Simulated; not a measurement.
**Molecular dynamics of SiNH$_{5}$ (part 1 of 5)**

System: SiNH$_{5}$.
Method: RKS PBE-D4/def2-SVP.

It belongs to a series of runs on one base structure; here: dynamics from the start. Figures and captions count atoms from 1; the log counts them from 0 in places.

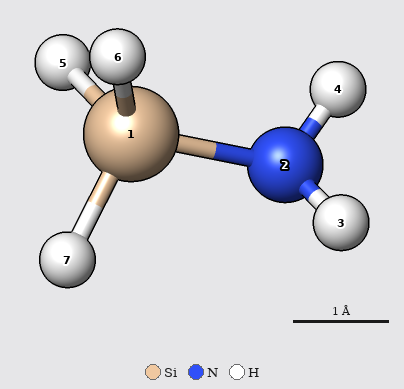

Fig. 1: The structure as given in the input (ball-and-stick view, seen at a tilt; atoms are numbered from 1 in the order of the input). Bond lengths as drawn: H–N 1.02 Å, H–Si 1.50 to 1.52 Å and N–Si 1.75 Å.

Input:
```yaml
crystal:
  periodic: [false, false, false]
  atoms:
    - { symbol: Si, position_ang: [0.004965, -0.008895, 0.06231] }
    - { symbol: "N", position_ang: [0.097182, -0.186912, 1.799298] }
    - { symbol: H, position_ang: [-0.782565, -0.306339, 2.309725] }
    - { symbol: H, position_ang: [0.699544, 0.463709, 2.311583] }
    - { symbol: H, position_ang: [1.410712, -0.035675, -0.472745] }
    - { symbol: H, position_ang: [-0.649148, 1.249097, -0.474121] }
    - { symbol: H, position_ang: [-0.779289, -1.174986, -0.474649] }
basis:
  gaussian: { orbitals: def2-SVP }
hamiltonian:
  xc: pbe
  dispersion: d4
md:
  timestep: 1.0
  n_steps: 166
  ensemble: nvt_nose_hoover
  temperature: 500.0
  initial_velocities: maxwell_boltzmann
  seed: 516111
  nose_hoover: { tau: 50.0, chain_length: 5 }
```

Launch command:
```bash
dft run input.yaml --threads 1 --pin off --max-ram 2048MiB --backend cpu --events-out ev --progress --plain --runs-dir out
```

The program's output:
```
Engine: dft, aarch64-unknown-linux-gnu
Functional definition: PBE
  parameter kappa = 0.804
  parameter beta = 0.06672455060314922
  exchange = pbe_x(kappa = kappa, mu = beta*pi^2/3)
  correlation = pbe_c(beta = beta)
658 factors; their error is unknown
mean field evaluation 1: about -9432.5960 eV, gradient 5.8e1 eV
mean field evaluation 2: about -9406.8100 eV, gradient 1.1e2 eV
mean field evaluation 4: about -9439.4680 eV, gradient 2.6e0 eV
mean field evaluation 8: about -9439.4961 eV, gradient 1.5e-2 eV
mean field evaluation 16: about -9439.4504 eV, gradient 7.0e-5 eV
mean field -9439.45041898 eV, -346.8934046083 hartree, gradient 7.0e-5 eV, S^2 0.000000; 0 other end points of the search recorded, 0 dependent functions left out
the calculation of the forces begins
reference -9439.45045083 eV, -346.8934057788 hartree; 13, 13 occupied and 44, 44 virtual orbitals, 658 factors
md step     0: t =     0.00 fs  T =   500.0 K  F+E_penalty+E_count = -9439.53421327 eV  E_kin = 0.323150 eV  conserved = -9439.21106327 eV  (23 SCF iters)
these checks for a lower state are left out or cut short: starts, cluster_reference, orbital_swaps, neighbouring_geometries, increment
658 factors; their error is unknown
mean field -9439.42999219 eV, -346.8926539375 hartree, gradient 2.1e-5 eV, S^2 0.000000; 0 other end points of the search recorded, 0 dependent functions left out
the calculation of the forces begins
reference -9439.43002409 eV, -346.8926551099 hartree; 13, 13 occupied and 44, 44 virtual orbitals, 658 factors
md step     1: t =     1.00 fs  T =   470.3 K  F+E_penalty+E_count = -9439.51378865 eV  E_kin = 0.303955 eV  conserved = -9439.20983543 eV  (25 SCF iters, 3 dispersion substeps)
[... from here on the SCF iterations and repeated set-up lines of each step are left out, up to the last step ...]
md step     2: t =     2.00 fs  T =   407.4 K  F+E_penalty+E_count = -9439.47100964 eV  E_kin = 0.263287 eV  conserved = -9439.20774094 eV  (25 SCF iters, 3 dispersion substeps)
md step     3: t =     3.00 fs  T =   354.3 K  F+E_penalty+E_count = -9439.43649192 eV  E_kin = 0.228980 eV  conserved = -9439.20758059 eV  (25 SCF iters, 3 dispersion substeps)
md step     4: t =     4.00 fs  T =   317.2 K  F+E_penalty+E_count = -9439.41362400 eV  E_kin = 0.205010 eV  conserved = -9439.20877606 eV  (26 SCF iters, 3 dispersion substeps)
md step     5: t =     5.00 fs  T =   273.7 K  F+E_penalty+E_count = -9439.38555466 eV  E_kin = 0.176868 eV  conserved = -9439.20898705 eV  (26 SCF iters, 3 dispersion substeps)
md step     6: t =     6.00 fs  T =   219.3 K  F+E_penalty+E_count = -9439.34895555 eV  E_kin = 0.141733 eV  conserved = -9439.20769677 eV  (26 SCF iters, 3 dispersion substeps)
md step     7: t =     7.00 fs  T =   179.4 K  F+E_penalty+E_count = -9439.32206576 eV  E_kin = 0.115927 eV  conserved = -9439.20681062 eV  (26 SCF iters, 3 dispersion substeps)
md step     8: t =     8.00 fs  T =   169.7 K  F+E_penalty+E_count = -9439.31684047 eV  E_kin = 0.109699 eV  conserved = -9439.20804481 eV  (26 SCF iters, 3 dispersion substeps)
md step     9: t =     9.00 fs  T =   165.9 K  F+E_penalty+E_count = -9439.31568599 eV  E_kin = 0.107212 eV  conserved = -9439.20965825 eV  (26 SCF iters, 3 dispersion substeps)
md step    10: t =    10.00 fs  T =   137.1 K  F+E_penalty+E_count = -9439.29615669 eV  E_kin = 0.088634 eV  conserved = -9439.20901408 eV  (26 SCF iters, 3 dispersion substeps)
md step    11: t =    11.00 fs  T =    97.5 K  F+E_penalty+E_count = -9439.26806343 eV  E_kin = 0.063005 eV  conserved = -9439.20683099 eV  (26 SCF iters, 3 dispersion substeps)
md step    12: t =    12.00 fs  T =    91.1 K  F+E_penalty+E_count = -9439.26300993 eV  E_kin = 0.058883 eV  conserved = -9439.20616698 eV  (26 SCF iters, 3 dispersion substeps)
md step    13: t =    13.00 fs  T =   132.7 K  F+E_penalty+E_count = -9439.29100871 eV  E_kin = 0.085736 eV  conserved = -9439.20768063 eV  (26 SCF iters, 3 dispersion substeps)
md step    14: t =    14.00 fs  T =   192.0 K  F+E_penalty+E_count = -9439.33023878 eV  E_kin = 0.124090 eV  conserved = -9439.20915465 eV  (26 SCF iters, 3 dispersion substeps)
md step    15: t =    15.00 fs  T =   237.3 K  F+E_penalty+E_count = -9439.35850998 eV  E_kin = 0.153342 eV  conserved = -9439.20903574 eV  (26 SCF iters, 3 dispersion substeps)
md step    16: t =    16.00 fs  T =   268.8 K  F+E_penalty+E_count = -9439.37683893 eV  E_kin = 0.173701 eV  conserved = -9439.20809514 eV  (26 SCF iters, 3 dispersion substeps)
md step    17: t =    17.00 fs  T =   302.5 K  F+E_penalty+E_count = -9439.39766568 eV  E_kin = 0.195527 eV  conserved = -9439.20840183 eV  (25 SCF iters, 3 dispersion substeps)
md step    18: t =    18.00 fs  T =   331.2 K  F+E_penalty+E_count = -9439.41596040 eV  E_kin = 0.214038 eV  conserved = -9439.20970856 eV  (26 SCF iters, 3 dispersion substeps)
md step    19: t =    19.00 fs  T =   330.1 K  F+E_penalty+E_count = -9439.41340307 eV  E_kin = 0.213337 eV  conserved = -9439.20950845 eV  (26 SCF iters, 3 dispersion substeps)
md step    20: t =    20.00 fs  T =   304.7 K  F+E_penalty+E_count = -9439.39330468 eV  E_kin = 0.196904 eV  conserved = -9439.20750082 eV  (26 SCF iters, 3 dispersion substeps)
md step    21: t =    21.00 fs  T =   295.0 K  F+E_penalty+E_count = -9439.38440590 eV  E_kin = 0.190631 eV  conserved = -9439.20651228 eV  (26 SCF iters, 3 dispersion substeps)
md step    22: t =    22.00 fs  T =   321.0 K  F+E_penalty+E_count = -9439.40091262 eV  E_kin = 0.207463 eV  conserved = -9439.20794532 eV  (26 SCF iters, 3 dispersion substeps)
md step    23: t =    23.00 fs  T =   354.7 K  F+E_penalty+E_count = -9439.42231539 eV  E_kin = 0.229219 eV  conserved = -9439.20959659 eV  (26 SCF iters, 3 dispersion substeps)
md step    24: t =    24.00 fs  T =   360.5 K  F+E_penalty+E_count = -9439.42373559 eV  E_kin = 0.232976 eV  conserved = -9439.20945172 eV  (26 SCF iters, 3 dispersion substeps)
md step    25: t =    25.00 fs  T =   339.4 K  F+E_penalty+E_count = -9439.40646624 eV  E_kin = 0.219357 eV  conserved = -9439.20801442 eV  (26 SCF iters, 3 dispersion substeps)
md step    26: t =    26.00 fs  T =   318.9 K  F+E_penalty+E_count = -9439.39067606 eV  E_kin = 0.206134 eV  conserved = -9439.20759888 eV  (26 SCF iters, 3 dispersion substeps)
md step    27: t =    27.00 fs  T =   307.0 K  F+E_penalty+E_count = -9439.38205888 eV  E_kin = 0.198427 eV  conserved = -9439.20880969 eV  (26 SCF iters, 3 dispersion substeps)
md step    28: t =    28.00 fs  T =   282.0 K  F+E_penalty+E_count = -9439.36410735 eV  E_kin = 0.182286 eV  conserved = -9439.20906855 eV  (25 SCF iters, 3 dispersion substeps)
md step    29: t =    29.00 fs  T =   241.0 K  F+E_penalty+E_count = -9439.33382056 eV  E_kin = 0.155756 eV  conserved = -9439.20722367 eV  (26 SCF iters, 3 dispersion substeps)
md step    30: t =    30.00 fs  T =   220.0 K  F+E_penalty+E_count = -9439.31736051 eV  E_kin = 0.142194 eV  conserved = -9439.20608448 eV  (25 SCF iters, 3 dispersion substeps)
md step    31: t =    31.00 fs  T =   240.5 K  F+E_penalty+E_count = -9439.33049945 eV  E_kin = 0.155451 eV  conserved = -9439.20780441 eV  (26 SCF iters, 3 dispersion substeps)
md step    32: t =    32.00 fs  T =   268.7 K  F+E_penalty+E_count = -9439.34866908 eV  E_kin = 0.173674 eV  conserved = -9439.20986788 eV  (26 SCF iters, 3 dispersion substeps)
md step    33: t =    33.00 fs  T =   261.1 K  F+E_penalty+E_count = -9439.34105893 eV  E_kin = 0.168734 eV  conserved = -9439.20948100 eV  (26 SCF iters, 3 dispersion substeps)
md step    34: t =    34.00 fs  T =   223.3 K  F+E_penalty+E_count = -9439.31222988 eV  E_kin = 0.144296 eV  conserved = -9439.20725151 eV  (26 SCF iters, 3 dispersion substeps)
md step    35: t =    35.00 fs  T =   199.5 K  F+E_penalty+E_count = -9439.29394096 eV  E_kin = 0.128919 eV  conserved = -9439.20630138 eV  (26 SCF iters, 3 dispersion substeps)
md step    36: t =    36.00 fs  T =   208.8 K  F+E_penalty+E_count = -9439.29963700 eV  E_kin = 0.134956 eV  conserved = -9439.20793120 eV  (26 SCF iters, 3 dispersion substeps)
md step    37: t =    37.00 fs  T =   220.9 K  F+E_penalty+E_count = -9439.30650863 eV  E_kin = 0.142764 eV  conserved = -9439.20914794 eV  (24 SCF iters, 3 dispersion substeps)
md step    38: t =    38.00 fs  T =   212.1 K  F+E_penalty+E_count = -9439.29718159 eV  E_kin = 0.137107 eV  conserved = -9439.20772372 eV  (26 SCF iters, 3 dispersion substeps)
md step    39: t =    39.00 fs  T =   208.5 K  F+E_penalty+E_count = -9439.29103519 eV  E_kin = 0.134745 eV  conserved = -9439.20619669 eV  (26 SCF iters, 3 dispersion substeps)
md step    40: t =    40.00 fs  T =   237.5 K  F+E_penalty+E_count = -9439.30872018 eV  E_kin = 0.153524 eV  conserved = -9439.20757532 eV  (26 SCF iters, 3 dispersion substeps)
md step    41: t =    41.00 fs  T =   273.2 K  F+E_penalty+E_count = -9439.33089839 eV  E_kin = 0.176549 eV  conserved = -9439.20964155 eV  (25 SCF iters, 3 dispersion substeps)
md step    42: t =    42.00 fs  T =   273.6 K  F+E_penalty+E_count = -9439.32752510 eV  E_kin = 0.176834 eV  conserved = -9439.20917868 eV  (26 SCF iters, 3 dispersion substeps)
md step    43: t =    43.00 fs  T =   247.0 K  F+E_penalty+E_count = -9439.30474576 eV  E_kin = 0.159655 eV  conserved = -9439.20669178 eV  (26 SCF iters, 3 dispersion substeps)
md step    44: t =    44.00 fs  T =   243.4 K  F+E_penalty+E_count = -9439.29833462 eV  E_kin = 0.157336 eV  conserved = -9439.20560424 eV  (26 SCF iters, 3 dispersion substeps)
md step    45: t =    45.00 fs  T =   284.8 K  F+E_penalty+E_count = -9439.32368746 eV  E_kin = 0.184085 eV  conserved = -9439.20751621 eV  (25 SCF iters, 3 dispersion substeps)
md step    46: t =    46.00 fs  T =   334.4 K  F+E_penalty+E_count = -9439.35352965 eV  E_kin = 0.216100 eV  conserved = -9439.20929063 eV  (25 SCF iters, 3 dispersion substeps)
md step    47: t =    47.00 fs  T =   356.1 K  F+E_penalty+E_count = -9439.36197449 eV  E_kin = 0.230135 eV  conserved = -9439.20815906 eV  (25 SCF iters, 3 dispersion substeps)
md step    48: t =    48.00 fs  T =   368.6 K  F+E_penalty+E_count = -9439.36368282 eV  E_kin = 0.238240 eV  conserved = -9439.20648836 eV  (25 SCF iters, 3 dispersion substeps)
md step    49: t =    49.00 fs  T =   401.0 K  F+E_penalty+E_count = -9439.38077829 eV  E_kin = 0.259193 eV  conserved = -9439.20768554 eV  (26 SCF iters, 3 dispersion substeps)
md step    50: t =    50.00 fs  T =   431.0 K  F+E_penalty+E_count = -9439.39651878 eV  E_kin = 0.278580 eV  conserved = -9439.20952251 eV  (26 SCF iters, 3 dispersion substeps)
md step    51: t =    51.00 fs  T =   421.4 K  F+E_penalty+E_count = -9439.38393600 eV  E_kin = 0.272336 eV  conserved = -9439.20880496 eV  (26 SCF iters, 3 dispersion substeps)
md step    52: t =    52.00 fs  T =   384.5 K  F+E_penalty+E_count = -9439.35234924 eV  E_kin = 0.248508 eV  conserved = -9439.20635867 eV  (26 SCF iters, 3 dispersion substeps)
md step    53: t =    53.00 fs  T =   368.9 K  F+E_penalty+E_count = -9439.33662615 eV  E_kin = 0.238451 eV  conserved = -9439.20566194 eV  (26 SCF iters, 3 dispersion substeps)
md step    54: t =    54.00 fs  T =   387.8 K  F+E_penalty+E_count = -9439.34617394 eV  E_kin = 0.250659 eV  conserved = -9439.20799312 eV  (26 SCF iters, 3 dispersion substeps)
md step    55: t =    55.00 fs  T =   394.7 K  F+E_penalty+E_count = -9439.34722410 eV  E_kin = 0.255064 eV  conserved = -9439.20978849 eV  (25 SCF iters, 3 dispersion substeps)
md step    56: t =    56.00 fs  T =   352.4 K  F+E_penalty+E_count = -9439.31338252 eV  E_kin = 0.227758 eV  conserved = -9439.20815266 eV  (24 SCF iters, 3 dispersion substeps)
md step    57: t =    57.00 fs  T =   290.4 K  F+E_penalty+E_count = -9439.26683403 eV  E_kin = 0.187682 eV  conserved = -9439.20588797 eV  (26 SCF iters, 3 dispersion substeps)
md step    58: t =    58.00 fs  T =   251.1 K  F+E_penalty+E_count = -9439.23885323 eV  E_kin = 0.162280 eV  conserved = -9439.20685461 eV  (26 SCF iters, 3 dispersion substeps)
md step    59: t =    59.00 fs  T =   219.9 K  F+E_penalty+E_count = -9439.21718775 eV  E_kin = 0.142148 eV  conserved = -9439.20841241 eV  (26 SCF iters, 3 dispersion substeps)
md step    60: t =    60.00 fs  T =   167.4 K  F+E_penalty+E_count = -9439.17949054 eV  E_kin = 0.108202 eV  conserved = -9439.20721134 eV  (26 SCF iters, 3 dispersion substeps)
md step    61: t =    61.00 fs  T =   116.5 K  F+E_penalty+E_count = -9439.14206845 eV  E_kin = 0.075267 eV  conserved = -9439.20460323 eV  (26 SCF iters, 3 dispersion substeps)
md step    62: t =    62.00 fs  T =   119.6 K  F+E_penalty+E_count = -9439.14225446 eV  E_kin = 0.077303 eV  conserved = -9439.20432487 eV  (26 SCF iters, 3 dispersion substeps)
md step    63: t =    63.00 fs  T =   181.8 K  F+E_penalty+E_count = -9439.18342107 eV  E_kin = 0.117473 eV  conserved = -9439.20733485 eV  (26 SCF iters, 3 dispersion substeps)
md step    64: t =    64.00 fs  T =   242.2 K  F+E_penalty+E_count = -9439.22177437 eV  E_kin = 0.156548 eV  conserved = -9439.20943882 eV  (26 SCF iters, 3 dispersion substeps)
md step    65: t =    65.00 fs  T =   257.3 K  F+E_penalty+E_count = -9439.22617627 eV  E_kin = 0.166281 eV  conserved = -9439.20741151 eV  (26 SCF iters, 3 dispersion substeps)
md step    66: t =    66.00 fs  T =   264.0 K  F+E_penalty+E_count = -9439.22424436 eV  E_kin = 0.170625 eV  conserved = -9439.20454315 eV  (26 SCF iters, 3 dispersion substeps)
md step    67: t =    67.00 fs  T =   316.3 K  F+E_penalty+E_count = -9439.25544591 eV  E_kin = 0.204415 eV  conserved = -9439.20568915 eV  (26 SCF iters, 3 dispersion substeps)
md step    68: t =    68.00 fs  T =   395.4 K  F+E_penalty+E_count = -9439.30460525 eV  E_kin = 0.255536 eV  conserved = -9439.20821080 eV  (26 SCF iters, 3 dispersion substeps)
md step    69: t =    69.00 fs  T =   450.5 K  F+E_penalty+E_count = -9439.33479528 eV  E_kin = 0.291169 eV  conserved = -9439.20794782 eV  (26 SCF iters, 3 dispersion substeps)
md step    70: t =    70.00 fs  T =   482.6 K  F+E_penalty+E_count = -9439.34775437 eV  E_kin = 0.311925 eV  conserved = -9439.20566899 eV  (26 SCF iters, 3 dispersion substeps)
md step    71: t =    71.00 fs  T =   534.5 K  F+E_penalty+E_count = -9439.37506385 eV  E_kin = 0.345450 eV  conserved = -9439.20522644 eV  (26 SCF iters, 3 dispersion substeps)
md step    72: t =    72.00 fs  T =   611.4 K  F+E_penalty+E_count = -9439.42149738 eV  E_kin = 0.395131 eV  conserved = -9439.20817838 eV  (26 SCF iters, 3 dispersion substeps)
md step    73: t =    73.00 fs  T =   652.4 K  F+E_penalty+E_count = -9439.44379748 eV  E_kin = 0.421648 eV  conserved = -9439.21042742 eV  (25 SCF iters, 3 dispersion substeps)
md step    74: t =    74.00 fs  T =   612.2 K  F+E_penalty+E_count = -9439.40945481 eV  E_kin = 0.395665 eV  conserved = -9439.20815423 eV  (25 SCF iters, 3 dispersion substeps)
md step    75: t =    75.00 fs  T =   535.0 K  F+E_penalty+E_count = -9439.35070741 eV  E_kin = 0.345778 eV  conserved = -9439.20448888 eV  (24 SCF iters, 3 dispersion substeps)
md step    76: t =    76.00 fs  T =   490.7 K  F+E_penalty+E_count = -9439.31849910 eV  E_kin = 0.317161 eV  conserved = -9439.20529053 eV  (25 SCF iters, 3 dispersion substeps)
md step    77: t =    77.00 fs  T =   468.4 K  F+E_penalty+E_count = -9439.30293402 eV  E_kin = 0.302721 eV  conserved = -9439.20806620 eV  (25 SCF iters, 3 dispersion substeps)
md step    78: t =    78.00 fs  T =   414.0 K  F+E_penalty+E_count = -9439.26417094 eV  E_kin = 0.267558 eV  conserved = -9439.20788463 eV  (26 SCF iters, 3 dispersion substeps)
md step    79: t =    79.00 fs  T =   328.3 K  F+E_penalty+E_count = -9439.20335166 eV  E_kin = 0.212148 eV  conserved = -9439.20523421 eV  (26 SCF iters, 3 dispersion substeps)
md step    80: t =    80.00 fs  T =   262.9 K  F+E_penalty+E_count = -9439.15796141 eV  E_kin = 0.169935 eV  conserved = -9439.20418644 eV  (26 SCF iters, 3 dispersion substeps)
md step    81: t =    81.00 fs  T =   237.9 K  F+E_penalty+E_count = -9439.14228368 eV  E_kin = 0.153766 eV  conserved = -9439.20643987 eV  (26 SCF iters, 3 dispersion substeps)
md step    82: t =    82.00 fs  T =   209.7 K  F+E_penalty+E_count = -9439.12412417 eV  E_kin = 0.135545 eV  conserved = -9439.20804826 eV  (26 SCF iters, 3 dispersion substeps)
md step    83: t =    83.00 fs  T =   149.2 K  F+E_penalty+E_count = -9439.08129284 eV  E_kin = 0.096448 eV  conserved = -9439.20553971 eV  (26 SCF iters, 3 dispersion substeps)
md step    84: t =    84.00 fs  T =   107.8 K  F+E_penalty+E_count = -9439.05036448 eV  E_kin = 0.069642 eV  conserved = -9439.20229096 eV  (26 SCF iters, 3 dispersion substeps)
md step    85: t =    85.00 fs  T =   146.5 K  F+E_penalty+E_count = -9439.07631758 eV  E_kin = 0.094670 eV  conserved = -9439.20408054 eV  (26 SCF iters, 3 dispersion substeps)
md step    86: t =    86.00 fs  T =   233.8 K  F+E_penalty+E_count = -9439.13492889 eV  E_kin = 0.151121 eV  conserved = -9439.20752587 eV  (26 SCF iters, 3 dispersion substeps)
md step    87: t =    87.00 fs  T =   300.6 K  F+E_penalty+E_count = -9439.17610954 eV  E_kin = 0.194246 eV  conserved = -9439.20736114 eV  (26 SCF iters, 3 dispersion substeps)
md step    88: t =    88.00 fs  T =   344.4 K  F+E_penalty+E_count = -9439.19985590 eV  E_kin = 0.222596 eV  conserved = -9439.20485225 eV  (26 SCF iters, 3 dispersion substeps)
md step    89: t =    89.00 fs  T =   412.6 K  F+E_penalty+E_count = -9439.24126236 eV  E_kin = 0.266682 eV  conserved = -9439.20455558 eV  (26 SCF iters, 3 dispersion substeps)
md step    90: t =    90.00 fs  T =   509.7 K  F+E_penalty+E_count = -9439.30418586 eV  E_kin = 0.329418 eV  conserved = -9439.20752808 eV  (26 SCF iters, 3 dispersion substeps)
md step    91: t =    91.00 fs  T =   577.2 K  F+E_penalty+E_count = -9439.34636611 eV  E_kin = 0.373032 eV  conserved = -9439.20920068 eV  (26 SCF iters, 3 dispersion substeps)
md step    92: t =    92.00 fs  T =   583.6 K  F+E_penalty+E_count = -9439.34460564 eV  E_kin = 0.377175 eV  conserved = -9439.20640581 eV  (26 SCF iters, 3 dispersion substeps)
md step    93: t =    93.00 fs  T =   584.7 K  F+E_penalty+E_count = -9439.33928726 eV  E_kin = 0.377907 eV  conserved = -9439.20327716 eV  (26 SCF iters, 3 dispersion substeps)
md step    94: t =    94.00 fs  T =   637.6 K  F+E_penalty+E_count = -9439.37312156 eV  E_kin = 0.412086 eV  conserved = -9439.20578169 eV  (24 SCF iters, 3 dispersion substeps)
md step    95: t =    95.00 fs  T =   695.3 K  F+E_penalty+E_count = -9439.41142352 eV  E_kin = 0.449397 eV  conserved = -9439.20963862 eV  (25 SCF iters, 3 dispersion substeps)
md step    96: t =    96.00 fs  T =   679.9 K  F+E_penalty+E_count = -9439.39802870 eV  E_kin = 0.439402 eV  conserved = -9439.20893329 eV  (25 SCF iters, 3 dispersion substeps)
md step    97: t =    97.00 fs  T =   600.3 K  F+E_penalty+E_count = -9439.34067007 eV  E_kin = 0.387986 eV  conserved = -9439.20528018 eV  (26 SCF iters, 3 dispersion substeps)
md step    98: t =    98.00 fs  T =   529.1 K  F+E_penalty+E_count = -9439.29133450 eV  E_kin = 0.341935 eV  conserved = -9439.20387068 eV  (25 SCF iters, 3 dispersion substeps)
```

Time and hardware: the PBE-D4/def2-SVP dynamics run behind this (7 atoms in its input) needed 2.5 min of wall time on one thread of Arm Neoverse V2, with a peak memory of 0.093 GiB. The host was shared, so the time is rough. The program was a development build.
